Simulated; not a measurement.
```xyz
15
charge 0, multiplicity 1
Al   -0.0104   -0.0340   -0.0862
O     1.7151    0.5681    0.2280
C    -0.0545   -1.9933   -0.2504
C    -0.9411    1.1267   -1.3724
H     1.2593    0.7980    1.2238
N    -0.0980    0.5895    1.7121
H     2.6165    0.7179   -0.0579
H     0.4160   -2.3431   -1.1859
H    -1.0893   -2.3777   -0.2619
H     0.4692   -2.5000    0.5786
H    -0.8383    2.1981   -1.1280
H    -0.5628    0.9963   -2.4013
H    -2.0222    0.9062   -1.4098
H    -0.2184   -0.0736    2.4750
H    -0.6410    1.4208    1.9362
```

Geometry: start.

Describe the molecule in this file.

Formula C₂H₁₀AlNO. Coordination, clear cases only: 2 C tetrahedral.

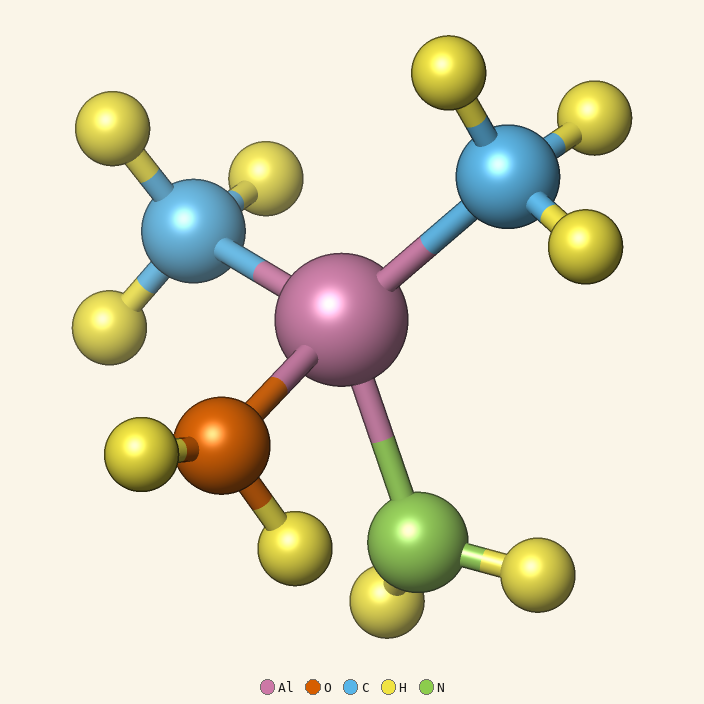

Simulated data, not a measurement (program: the program).

Time and hardware: the PBE0-D4/def2-SVP run behind this (15 atoms in its input) took 74 s of wall time on 8 threads of Arm Neoverse V1. The host was shared, and the program was a development build.
